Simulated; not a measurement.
# F3H2HfN: molecular dynamics

Purpose: to follow the molecule's vibrations and see whether its bonds hold. The start is relaxed first. Runs: 100 steps of 1 fs under a Nosé-Hoover thermostat, set from 500 K to 1000 K by a schedule; 100 steps of 1 fs under a Langevin thermostat, set from 1500 K to 10 K by a schedule; 100 steps of 0.5 fs under a Nosé-Hoover thermostat at 1000 K.

All numbers below are computed with an electronic-structure code (RHF/def2-SVP).

**1. The starting structure**

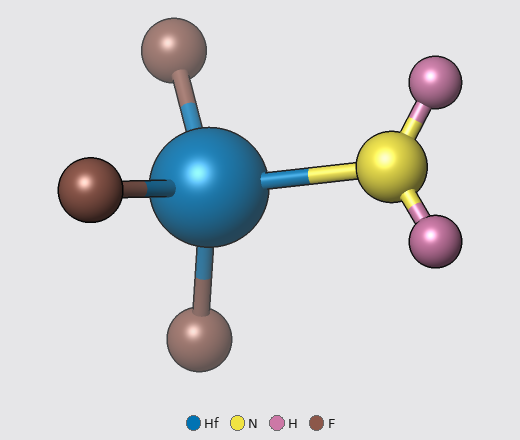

Start, viewed from a chosen angle; hafnium blue, nitrogen yellow, hydrogen pink, fluorine brown.

Structure file:

```xyz
7

Hf    0.0000    0.0000    0.0000
N     0.0000    0.0000    2.2100
H    -0.8770   -0.2713    2.7400
H     0.8770    0.2713    2.7400
F     1.8671    0.0000   -0.6593
F    -0.9326    1.6157   -0.6593
F    -0.9326   -1.6157   -0.6593
```

**2. Relaxing the start**

Input file input.yaml:

```yaml
crystal:
  periodic: [false, false, false]
  atoms:
    - { symbol: Hf, position_ang: [0.0, 0.0, 0.0] }
    - { symbol: "N", position_ang: [0.0, 0.0, 2.21] }
    - { symbol: H, position_ang: [-0.877, -0.2713, 2.74] }
    - { symbol: H, position_ang: [0.877, 0.2713, 2.74] }
    - { symbol: F, position_ang: [1.8671, 0.0, -0.6593] }
    - { symbol: F, position_ang: [-0.9326, 1.6157, -0.6593] }
    - { symbol: F, position_ang: [-0.9326, -1.6157, -0.6593] }
basis:
  gaussian: { orbitals: def2-SVP }
hamiltonian:
  xc: hf
relax:
  f_tol: 0.02
  max_steps: 40
```

Launch:

```sh
$ dft run input.yaml --threads 1 --pin off --max-ram 2048MiB --backend cpu --events-out ev --progress --plain --runs-dir out
```

The log of the run (excerpt; [...] marks lines left out):

```text
Warning: RAYON_NUM_THREADS=1 ignored (pool sized by the plan → 1); use --threads N
[...]
Functional definition: HF
[...]
1022 factors; integrals over basis functions are off by at most 3.7e-4 eV
[...]
mean field -10922.43057963 eV, -401.3919203119 hartree, gradient 7.3e-5 eV, S^2 0.000000; 0 other end points of the search recorded, 0 dependent functions left out
[...]
reference -10922.43057963 eV, -401.3919203119 hartree; 24, 24 occupied and 74, 74 virtual orbitals, 1022 factors
relax step   1: F+E_penalty+E_count = -10922.43057963 eV  Δ(F+E_penalty+E_count) = +0.000e0 eV  max|allowed force component| = 2.432e0 eV/Å  Δτ_max = 0.0000 Å  (39 SCF iters, accepted)
[...]
relax step   5: F+E_penalty+E_count = -10923.14588689 eV  Δ(F+E_penalty+E_count) = -6.664e-4 eV  max|allowed force component| = 5.190e-2 eV/Å  Δτ_max = 0.0185 Å  (39 SCF iters, accepted)
[...]
relax step   6: F+E_penalty+E_count = -10923.14612888 eV  Δ(F+E_penalty+E_count) = -2.420e-4 eV  max|allowed force component| = 1.555e-2 eV/Å  Δτ_max = 0.0067 Å  (40 SCF iters, accepted)
1022 factors; integrals over basis functions are off by at most 3.5e-4 eV
[...]
mean field -10923.14612888 eV, -401.4182162621 hartree, gradient 1.1e-5 eV, S^2 0.000000; 1 other end points of the search recorded, 0 dependent functions left out
[...]
reference -10923.14612888 eV, -401.4182162621 hartree; 24, 24 occupied and 74, 74 virtual orbitals, 1022 factors
Total energy: -10923.14612888 eV, -401.4182162621 hartree
Atom 0 at     0.005971    -0.005222     0.038825 Å, force     0.000415     0.001497     0.014317 eV/Å
Atom 1 at     0.011335    -0.012046     2.071460 Å, force    -0.008927    -0.005461    -0.015554 eV/Å
Atom 2 at    -0.765030    -0.248926     2.666386 Å, force     0.006368     0.002788     0.004467 eV/Å
Atom 3 at     0.790043     0.235611     2.658760 Å, force     0.000508     0.001709     0.003098 eV/Å
Atom 4 at     1.839063     0.033200    -0.530039 Å, force    -0.003256    -0.000228    -0.002250 eV/Å
Atom 5 at    -0.918959     1.546947    -0.621496 Å, force     0.002583    -0.002133    -0.001567 eV/Å
Atom 6 at    -0.960523    -1.549563    -0.571797 Å, force     0.002309     0.001828    -0.002512 eV/Å
Dipole moment:     0.037056    -0.024303     0.560991 e Å
```

It took 16 s on 1 thread of Arm Neoverse V1, shared host; peak memory 0.2 GiB.

The steps of the relaxation:

```
step  energy from step 1 (eV)  largest force component (eV/Å)
   1                   0.0000                          2.4323
   2                  -0.3331                          4.9868
   3                  -0.7061                          0.6228
   4                  -0.7146                          0.0481
   5                  -0.7153                          0.0519
   6                  -0.7155                          0.0156
```

Step 1 is the start.

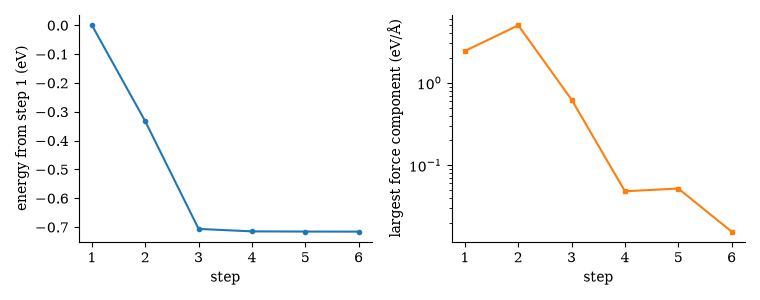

Energy and largest force along the relaxation.

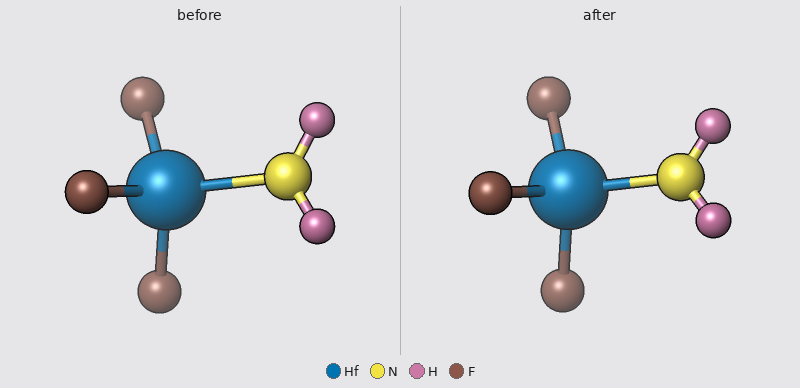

The structure before (left) and after (right), drawn at the same scale.

After: Bond lengths: Hf1–N2 2.033 Å, N2–H3 1.006 Å, N2–H4 1.006 Å, Hf1–F5 1.920 Å, Hf1–F6 1.924 Å, Hf1–F7 1.921 Å. Angles: Hf1–N2–H3 126.2°, Hf1–N2–H4 125.8°, H3–N2–H4 108.1°, N2–Hf1–F5 107.1°, N2–Hf1–F6 110.3°, N2–Hf1–F7 108.4°, F5–Hf1–F6 110.0°, F5–Hf1–F7 113.7°, F6–Hf1–F7 107.3°.

**3. Run 1**

100 steps of 1 fs under a Nosé-Hoover thermostat, set from 500 K to 1000 K by a schedule, from the relaxed start.

Input file input.yaml:

```yaml
crystal:
  periodic: [false, false, false]
  atoms:
    - { symbol: Hf, position_ang: [0.005971, -0.005222, 0.038825] }
    - { symbol: "N", position_ang: [0.011335, -0.012046, 2.07146] }
    - { symbol: H, position_ang: [-0.76503, -0.248926, 2.666386] }
    - { symbol: H, position_ang: [0.790043, 0.235611, 2.65876] }
    - { symbol: F, position_ang: [1.839063, 0.0332, -0.530039] }
    - { symbol: F, position_ang: [-0.918959, 1.546947, -0.621496] }
    - { symbol: F, position_ang: [-0.960523, -1.549563, -0.571797] }
basis:
  gaussian: { orbitals: def2-SVP }
hamiltonian:
  xc: hf
md:
  timestep: 1.0
  n_steps: 100
  ensemble: nvt_nose_hoover
  temperature: 500.0
  initial_velocities: maxwell_boltzmann
  seed: 213516
  temperature_schedule:
    - { n_steps: 25, end_temperature: 500.0 }
    - { n_steps: 75, end_temperature: 1000.0 }
```

Launch:

```sh
$ dft run input.yaml --threads 1 --pin off --max-ram 2048MiB --backend cpu --events-out ev --progress --plain --runs-dir out
```

The log of the run (excerpt; [...] marks lines left out):

```text
Warning: RAYON_NUM_THREADS=1 ignored (pool sized by the plan → 1); use --threads N
[...]
[... 1 set-up line as earlier in the session ...]
[...]
1026 factors; integrals over basis functions are off by at most 3.4e-4 eV
[...]
mean field -10923.14613394 eV, -401.4182164479 hartree, gradient 2.0e-5 eV, S^2 0.000000; 0 other end points of the search recorded, 0 dependent functions left out
[...]
reference -10923.14613394 eV, -401.4182164479 hartree; 24, 24 occupied and 74, 74 virtual orbitals, 1026 factors
md step     0: t =     0.00 fs  T =   500.0 K (target 500.0 K)  F+E_penalty+E_count = -10923.14613394 eV  E_kin = 0.323150 eV  conserved = -10922.82298394 eV  (35 SCF iters)
[...]
md step    12: t =    12.00 fs  T =   203.2 K (target 500.0 K)  F+E_penalty+E_count = -10922.94753612 eV  E_kin = 0.131356 eV  conserved = -10922.81678195 eV  (40 SCF iters)
[...]
md step    24: t =    24.00 fs  T =   301.9 K (target 500.0 K)  F+E_penalty+E_count = -10923.00652400 eV  E_kin = 0.195102 eV  conserved = -10922.81498419 eV  (38 SCF iters)
[...]
md step    36: t =    36.00 fs  T =   204.5 K (target 570.0 K)  F+E_penalty+E_count = -10922.94176568 eV  E_kin = 0.132175 eV  conserved = -10922.81889098 eV  (38 SCF iters)
[...]
md step    48: t =    48.00 fs  T =   282.7 K (target 650.0 K)  F+E_penalty+E_count = -10922.98849726 eV  E_kin = 0.182679 eV  conserved = -10922.82093130 eV  (38 SCF iters)
md step    49: t =    49.00 fs  T =   297.6 K (target 656.7 K)  F+E_penalty+E_count = -10922.99709002 eV  E_kin = 0.192321 eV  conserved = -10922.82081743 eV  (38 SCF iters)
```

**4. More of the same log: dynamics from the start**

The log, continued (excerpt; [...] marks lines left out):

```text
md step    50: t =    50.00 fs  T =   271.7 K (target 663.3 K)  F+E_penalty+E_count = -10922.97433307 eV  E_kin = 0.175602 eV  conserved = -10922.81572169 eV  (38 SCF iters)
[...]
md step    62: t =    62.00 fs  T =   284.5 K (target 743.3 K)  F+E_penalty+E_count = -10922.97176961 eV  E_kin = 0.183903 eV  conserved = -10922.81847145 eV  (38 SCF iters)
[...]
md step    74: t =    74.00 fs  T =   323.2 K (target 823.3 K)  F+E_penalty+E_count = -10922.97981204 eV  E_kin = 0.208900 eV  conserved = -10922.81919485 eV  (38 SCF iters)
[...]
md step    86: t =    86.00 fs  T =   288.5 K (target 903.3 K)  F+E_penalty+E_count = -10922.93015407 eV  E_kin = 0.186453 eV  conserved = -10922.81555599 eV  (38 SCF iters)
[...]
md step    98: t =    98.00 fs  T =   425.2 K (target 983.3 K)  F+E_penalty+E_count = -10922.98682958 eV  E_kin = 0.274811 eV  conserved = -10922.81691215 eV  (38 SCF iters)
[...]
md step   100: t =   100.00 fs  T =   418.7 K (target 996.7 K)  F+E_penalty+E_count = -10922.97627544 eV  E_kin = 0.270624 eV  conserved = -10922.81666855 eV  (36 SCF iters)
Total energy: -10922.97627544 eV, -401.4119742631 hartree
Atom 0 at    -0.007798    -0.001413     0.040681 Å, force     0.307710    -0.219411    -0.026004 eV/Å
Atom 1 at    -0.116849    -0.051251     2.078924 Å, force     0.299816     1.537264     1.277876 eV/Å
Atom 2 at     0.570072    -0.484263     2.707271 Å, force    -0.789527     0.237407    -0.493000 eV/Å
Atom 3 at    -0.558906     0.744037     2.606389 Å, force     0.705869    -1.510182    -0.827556 eV/Å
Atom 4 at     1.794240    -0.003923    -0.647436 Å, force    -0.185884    -0.119828     0.254929 eV/Å
Atom 5 at    -0.764391     1.650020    -0.571275 Å, force    -0.280938    -0.011930     0.021553 eV/Å
Atom 6 at    -0.845670    -1.636880    -0.526952 Å, force    -0.057046     0.086680    -0.207797 eV/Å
Dipole moment:    -0.000040     0.122386     0.554552 e Å
```

Wall time 3.5 min (1 thread of Arm Neoverse V1, shared host); peak memory 0.2 GiB.

**5. The trajectory**

One step in 4; energies are changes from step 0:

| time (fs) | T (K) | potential energy change (meV/atom) | conserved energy change (meV/atom) |
| --- | --- | --- | --- |
| 0.0 | 500 | 0.0 | 0.00 |
| 4.0 | 406 | 9.1 | 0.39 |
| 8.0 | 320 | 16.9 | 0.32 |
| 12.0 | 203 | 28.4 | 0.89 |
| 16.0 | 173 | 31.5 | 1.12 |
| 20.0 | 243 | 25.1 | 1.07 |
| 24.0 | 302 | 19.9 | 1.14 |
| 28.0 | 321 | 18.2 | 0.88 |
| 32.0 | 310 | 19.1 | 0.47 |
| 36.0 | 205 | 29.2 | 0.58 |
| 40.0 | 214 | 28.1 | 0.13 |
| 44.0 | 210 | 29.0 | 0.33 |
| 48.0 | 283 | 22.5 | 0.29 |
| 52.0 | 328 | 18.8 | 0.26 |
| 56.0 | 279 | 24.4 | 0.68 |
| 60.0 | 302 | 22.9 | 0.55 |
| 64.0 | 225 | 31.1 | 1.00 |
| 68.0 | 290 | 25.8 | 0.94 |
| 72.0 | 296 | 26.2 | 0.96 |
| 76.0 | 301 | 26.7 | 0.94 |
| 80.0 | 334 | 24.6 | 0.66 |
| 84.0 | 329 | 26.0 | 0.50 |
| 88.0 | 352 | 25.0 | 0.45 |
| 92.0 | 420 | 20.2 | 0.47 |
| 96.0 | 440 | 20.3 | 0.67 |
| 100.0 | 419 | 24.3 | 0.90 |

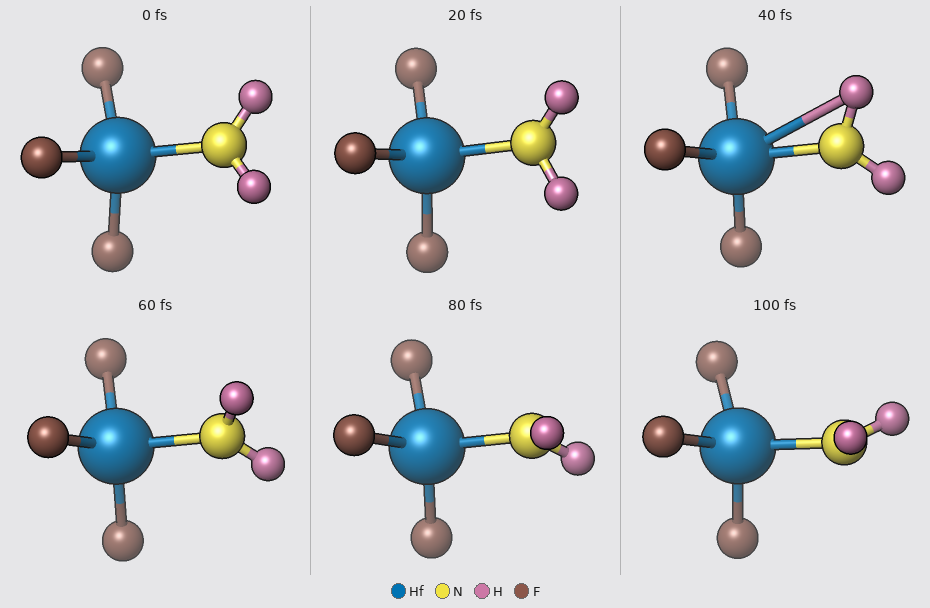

Six frames of the run, seen from a chosen angle. Sticks join atoms within a bonding distance in each frame.

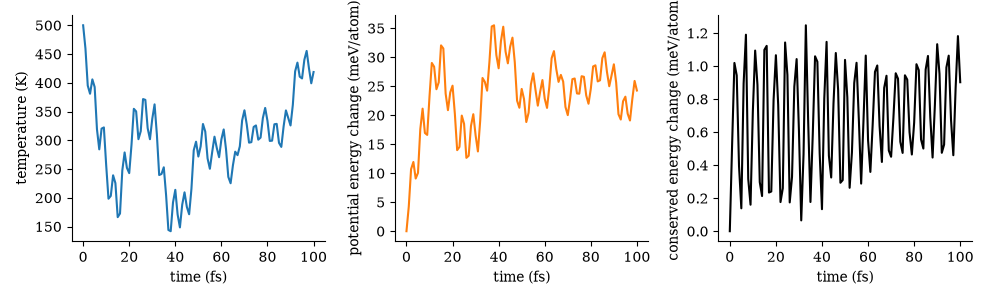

Traces against time; each panel has its own scale.

**6. Snapshots as a file**

Positions (Å) and forces (eV/Å):

```xyz
7
time_fs=12.0 T=203 dE=0.1986
Hf   -0.002    0.005    0.027    0.277   -2.573    0.547
N     0.053   -0.013    2.068   -1.675   -0.218    0.465
H    -0.842   -0.334    2.519    1.763    0.585   -0.423
H     0.652    0.440    2.752   -0.387   -0.370   -0.311
F     1.839    0.007   -0.495    0.055    0.139   -0.176
F    -0.880    1.560   -0.559   -0.638    1.117   -0.518
F    -0.949   -1.640   -0.557    0.605    1.320    0.417
7
time_fs=25.0 T=316 dE=0.1296
Hf   -0.008   -0.002    0.019   -0.052   -0.165    0.148
N     0.042   -0.006    2.037    0.624    0.566   -0.871
H    -0.632   -0.429    2.591   -1.602   -1.190    0.920
H     0.575    0.516    2.692    0.774    0.534    0.084
F     1.842   -0.011   -0.472    0.046    0.126   -0.222
F    -0.879    1.644   -0.525    0.139   -0.362   -0.113
F    -0.893   -1.644   -0.511    0.071    0.492    0.053
7
time_fs=38.0 T=142 dE=0.2486
Hf   -0.014   -0.010    0.012    0.345    2.595    0.407
N    -0.006    0.003    2.025   -0.042   -0.975    1.395
H    -0.412   -0.678    2.714    0.865    1.472   -1.198
H     0.697    0.606    2.463   -0.717   -0.538    0.089
F     1.850   -0.018   -0.466   -0.070    0.064   -0.161
F    -0.869    1.705   -0.503    0.525   -1.206    0.068
F    -0.836   -1.617   -0.463   -0.905   -1.411   -0.601
7
time_fs=50.0 T=272 dE=0.1718
Hf   -0.017   -0.001    0.009    0.281   -0.092    0.598
N    -0.028   -0.007    2.035    0.818    1.741   -1.760
H    -0.179   -0.708    2.677   -0.572   -1.807    1.550
H     0.561    0.686    2.469   -0.134    0.147    0.196
F     1.851   -0.019   -0.473   -0.233    0.099   -0.137
F    -0.826    1.682   -0.480    0.011   -0.133   -0.219
F    -0.838   -1.671   -0.455   -0.171    0.044   -0.228
7
time_fs=62.0 T=285 dE=0.1744
Hf   -0.018    0.007    0.011    0.380   -2.740    0.766
N    -0.005   -0.003    2.035   -0.492   -1.385    0.926
H    -0.178   -0.824    2.649    0.249    0.955   -1.077
H     0.153    0.757    2.662    0.106    0.489    0.057
F     1.837   -0.014   -0.492   -0.069    0.094   -0.241
F    -0.782    1.651   -0.474   -0.642    1.223   -0.580
F    -0.854   -1.728   -0.465    0.467    1.364    0.148
7
time_fs=75.0 T=326 dE=0.1660
Hf   -0.017   -0.003    0.019    0.016    0.222    0.281
N    -0.002    0.006    2.050   -0.627    1.500   -0.786
H    -0.052   -0.898    2.440   -0.027   -0.764    1.098
H    -0.316    0.751    2.680    0.450   -0.937   -0.326
F     1.816   -0.001   -0.532    0.144   -0.088   -0.190
F    -0.775    1.695   -0.508   -0.057   -0.369   -0.048
F    -0.840   -1.693   -0.467    0.102    0.436   -0.030
7
time_fs=88.0 T=352 dE=0.1750
Hf   -0.014   -0.012    0.030    0.467    2.854   -0.077
N    -0.054   -0.005    2.043    0.571   -1.648    0.878
H     0.257   -0.785    2.646   -0.218    0.784   -0.869
H    -0.509    0.619    2.662   -0.359    0.840    0.360
F     1.804    0.005   -0.591    0.024   -0.217    0.016
F    -0.776    1.716   -0.551    0.238   -1.284    0.328
F    -0.821   -1.626   -0.476   -0.721   -1.330   -0.636
7
time_fs=100.0 T=419 dE=0.1699
Hf   -0.008   -0.001    0.041    0.308   -0.219   -0.026
N    -0.117   -0.051    2.079    0.300    1.537    1.278
H     0.570   -0.484    2.707   -0.789    0.237   -0.493
H    -0.559    0.744    2.606    0.706   -1.510   -0.828
F     1.794   -0.004   -0.647   -0.186   -0.120    0.255
F    -0.764    1.650   -0.571   -0.281   -0.012    0.022
F    -0.846   -1.637   -0.527   -0.057    0.087   -0.208
```

On run 1: The set-point goes from 500 to 1000 K in 100 fs, and the last tenth of the run averages 417 K. Such a rate, of order 10^16 K/s, is far beyond any furnace or quench, and the atoms lag the set-point. The conserved energy strays from its start by at most 1.25 meV/atom, 4.5 % of the mean kinetic energy, fair for a step of 1 fs. The bonding pattern survives the run.

**7. Run 2**

100 steps of 1 fs under a Langevin thermostat, set from 1500 K to 10 K by a schedule, from the relaxed start.

Edit input.yaml of step 3 so:

```diff
@@ -17,8 +17,9 @@
   n_steps: 100
-  ensemble: nvt_nose_hoover
-  temperature: 500.0
+  ensemble: nvt_langevin
+  temperature: 1500.0
   initial_velocities: maxwell_boltzmann
-  seed: 213516
+  seed: 549995
+  friction: 0.01
   temperature_schedule:
-    - { n_steps: 25, end_temperature: 500.0 }
-    - { n_steps: 75, end_temperature: 1000.0 }
+    - { n_steps: 25, end_temperature: 1500.0 }
+    - { n_steps: 75, end_temperature: 10.0 }
```

Launch:

```sh
$ dft run input.yaml --threads 1 --pin off --max-ram 2048MiB --backend cpu --events-out ev --progress --plain --runs-dir out
```

The log of the run (excerpt; [...] marks lines left out):

```text
Warning: RAYON_NUM_THREADS=1 ignored (pool sized by the plan → 1); use --threads N
[...]
[... 1 set-up line as earlier in the session ...]
[...]
1026 factors; integrals over basis functions are off by at most 3.4e-4 eV
[...]
mean field -10923.14613394 eV, -401.4182164479 hartree, gradient 2.0e-5 eV, S^2 0.000000; 0 other end points of the search recorded, 0 dependent functions left out
[...]
reference -10923.14613394 eV, -401.4182164479 hartree; 24, 24 occupied and 74, 74 virtual orbitals, 1026 factors
md step     0: t =     0.00 fs  T =  1285.7 K (target 1500.0 K)  F+E_penalty+E_count = -10923.14613394 eV  E_kin = 1.163340 eV  (35 SCF iters)
[...]
md step    12: t =    12.00 fs  T =   522.5 K (target 1500.0 K)  F+E_penalty+E_count = -10922.53460047 eV  E_kin = 0.472728 eV  (38 SCF iters)
[...]
md step    24: t =    24.00 fs  T =   527.3 K (target 1500.0 K)  F+E_penalty+E_count = -10922.50411793 eV  E_kin = 0.477126 eV  (38 SCF iters)
[...]
md step    36: t =    36.00 fs  T =   584.0 K (target 1291.4 K)  F+E_penalty+E_count = -10922.40145828 eV  E_kin = 0.528439 eV  (38 SCF iters)
[...]
md step    47: t =    47.00 fs  T =   824.5 K (target 1072.9 K)  F+E_penalty+E_count = -10922.28303222 eV  E_kin = 0.746066 eV  (38 SCF iters)
md step    48: t =    48.00 fs  T =   837.4 K (target 1053.0 K)  F+E_penalty+E_count = -10922.34297468 eV  E_kin = 0.757719 eV  (38 SCF iters)
```

**8. More of the same log: dynamics from the start**

Output, continued (excerpt; [...] marks lines left out):

```text
md step    49: t =    49.00 fs  T =   843.5 K (target 1033.1 K)  F+E_penalty+E_count = -10922.28747451 eV  E_kin = 0.763246 eV  (38 SCF iters)
[...]
md step    62: t =    62.00 fs  T =   930.1 K (target 774.9 K)  F+E_penalty+E_count = -10922.38383086 eV  E_kin = 0.841610 eV  (38 SCF iters)
[...]
md step    75: t =    75.00 fs  T =   680.1 K (target 516.6 K)  F+E_penalty+E_count = -10922.36019474 eV  E_kin = 0.615363 eV  (38 SCF iters)
[...]
md step    88: t =    88.00 fs  T =   532.3 K (target 258.3 K)  F+E_penalty+E_count = -10922.60043918 eV  E_kin = 0.481652 eV  (38 SCF iters)
[...]
md step    99: t =    99.00 fs  T =   508.7 K (target 39.8 K)  F+E_penalty+E_count = -10922.73128790 eV  E_kin = 0.460313 eV  (38 SCF iters)
[...]
md step   100: t =   100.00 fs  T =   579.5 K (target 19.9 K)  F+E_penalty+E_count = -10922.81492890 eV  E_kin = 0.524372 eV  (36 SCF iters)
Total energy: -10922.81492890 eV, -401.4060448871 hartree
Atom 0 at    -0.055828     0.105991    -0.005441 Å, force    -0.664269     0.144122     0.607481 eV/Å
Atom 1 at     0.000068     0.302160     2.071445 Å, force     0.367847     1.577300    -1.171054 eV/Å
Atom 2 at     0.115491    -0.451451     2.684477 Å, force     0.021820    -1.253934     0.992643 eV/Å
Atom 3 at     0.180454     1.143017     2.621462 Å, force    -0.255454    -0.468543    -0.471601 eV/Å
Atom 4 at     1.620120     0.093818    -0.914716 Å, force     0.615227    -0.016202    -0.104033 eV/Å
Atom 5 at    -1.157111     1.389715    -0.846786 Å, force    -0.083651     1.002821    -0.029666 eV/Å
Atom 6 at    -1.122537    -1.336204    -0.607947 Å, force    -0.001520    -0.985564     0.176231 eV/Å
Dipole moment:     0.326262     0.031141     0.733965 e Å
```

Wall time 3.4 min (1 thread of Arm Neoverse V1, shared host); peak memory 0.19 GiB.

**9. What the atoms did**

One step in 8; energies are changes from step 0:

```
time (fs)  T (K)  potential energy change (meV/atom)
      0.0   1286                                 0.0
      8.0    866                                50.7
     16.0    557                                89.3
     24.0    527                                91.7
     32.0    704                                85.9
     40.0    614                               120.7
     48.0    837                               114.7
     56.0   1218                                85.5
     64.0    894                               122.7
     72.0    665                               131.0
     80.0    589                               100.6
     88.0    532                                78.0
     96.0    500                                60.3
    100.0    580                                47.3
```

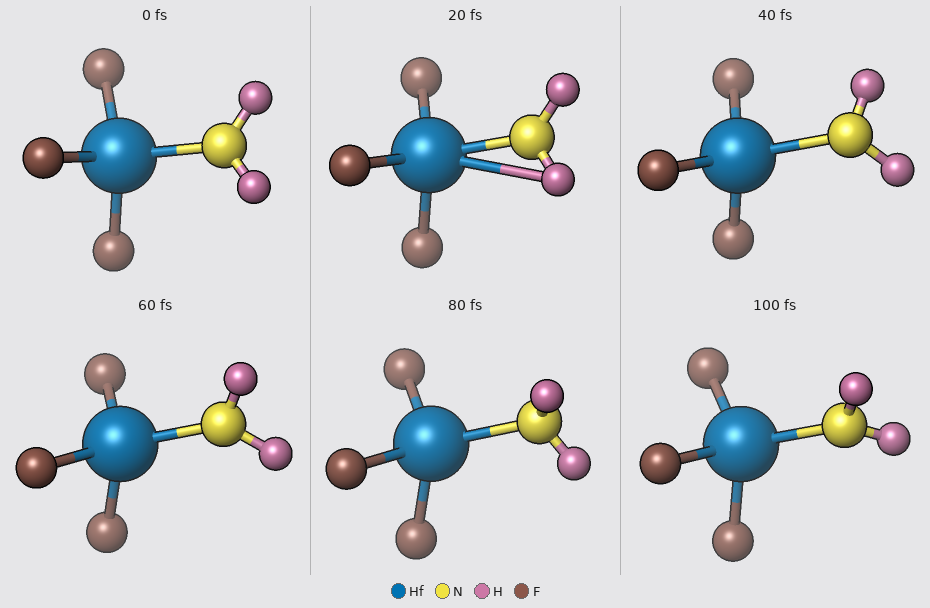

Six frames of the run, seen from a chosen angle. Sticks join atoms within a bonding distance in each frame.

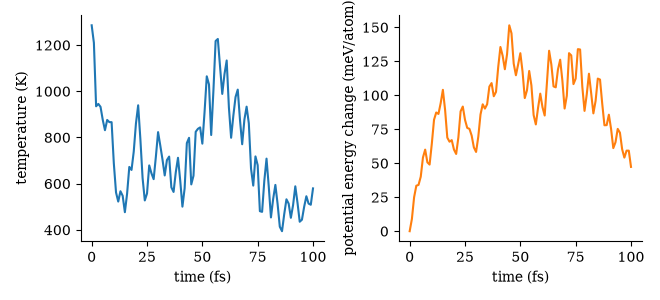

Traces against time; each panel has its own scale.

(Continued in part 2 of 2.)
